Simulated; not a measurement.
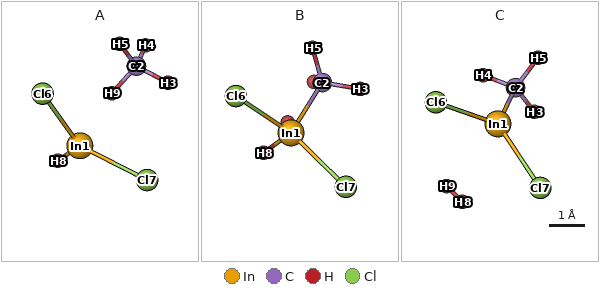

3 geometries from a converged minimum-energy path of CH5Cl2In, made up at the start of CH3Cl2In and H₂, shuffled. A ball-and-stick model, seen from a free direction.

Theory: RKS PBE-D4/def2-SVP. Run with 7 movable images; climbing image; force threshold 0.05 eV/Å; iteration limit 60; starting path through a guess of the saddle point.

Which frame is the top of the path?

B. In order along the path, whose images run from 0 to 8: C (image 0, 0.0 kJ/mol), B (image 3, +185.0 kJ/mol), A (image 6, −40.0 kJ/mol). Breaking: H8–H9 (0.77 → 1.12 at the top → 3.00 Å), In1–C2 (2.16 → 2.37 at the top → 3.07 Å). Forming: C2–H9 (3.46 → 1.53 at the top → 1.11 Å), In1–H8 (2.75 → 1.97 at the top → 1.72 Å).

Limits of the set-up: the start holds two separate molecules, 2.7 Å apart at their closest, whose relative position is a soft coordinate.

Wall-clock times: PBE-D4/def2-SVP vibrational analysis, 69 s; PBE-D4/def2-SVP path search (9 atoms), 6.4 min. They ran on 2 threads of Arm Neoverse V1. This isn't a like-for-like benchmark. The hosts were shared with other jobs. The program was a development build.
